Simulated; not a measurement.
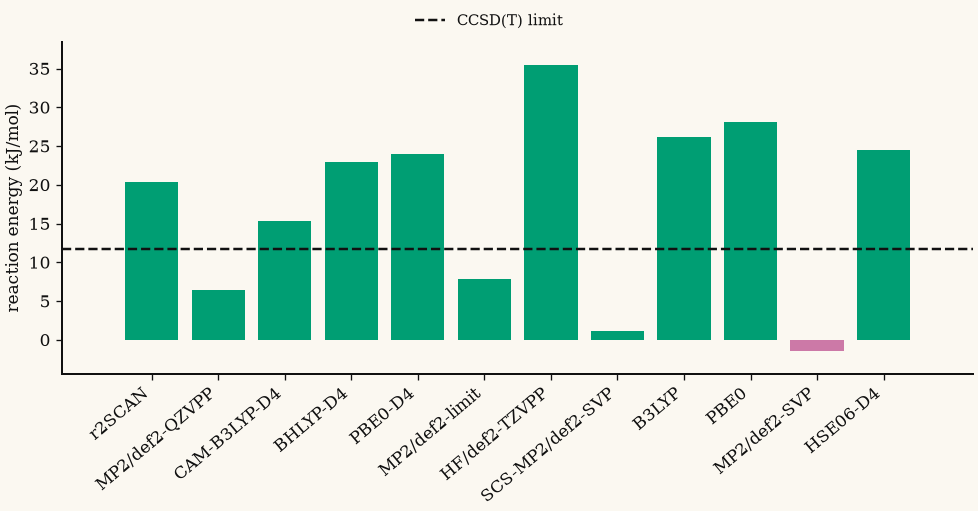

Electronic reaction energy of GeH₂S ([SH][GeH]) [singlet] + C₂H₇N (CNC) → C₂H₇GeN (C[N](C)[GeH]) [singlet] + H₂S (S) (SMILES in brackets) at several levels (functionals in def2-TZVPP unless a basis is named), isolated molecules at PBE0-D4 triple-zeta geometries, minima by their frequencies, no zero-point or thermal terms. The line is frozen-core CCSD(T) at the basis limit (MP2 extrapolated from triple and quadruple zeta, plus CCSD(T) less MP2 in a smaller set). No dispersion term is added to r2SCAN, B3LYP and PBE0. The distance of MP2/def2-QZVPP, SCS-MP2/def2-SVP and MP2/def2-SVP to the limit includes basis error.

Q: What do zero-point energy and temperature add?

A: Zero-point change −10.3 kJ/mol; at 298.15 K and 1 bar the CCSD(T) limit plus thermal terms gives an enthalpy of reaction of 3.2 and a free energy of 8.2 kJ/mol (harmonic PBE0-D4 modes, ideal gas).

Q: Give the values.

A:
```
           level  kJ/mol  less CCSD(T) limit
          r2SCAN    20.4                 8.7
  MP2/def2-QZVPP     6.5                −5.2
    CAM-B3LYP-D4    15.3                 3.6
        BHLYP-D4    22.9                11.2
         PBE0-D4    24.0                12.3
  MP2/def2-limit     7.9                −3.8
   HF/def2-TZVPP    35.4                23.8
SCS-MP2/def2-SVP     1.1               −10.6
           B3LYP    26.1                14.4
            PBE0    28.0                16.3
    MP2/def2-SVP    −1.4               −13.1
        HSE06-D4    24.5                12.8
   CCSD(T) limit    11.7                 0.0
```

Known limits of this run: no scalar relativity up to krypton; outer-core shells are correlated without core-valence functions, which makes the correlated values less sure.
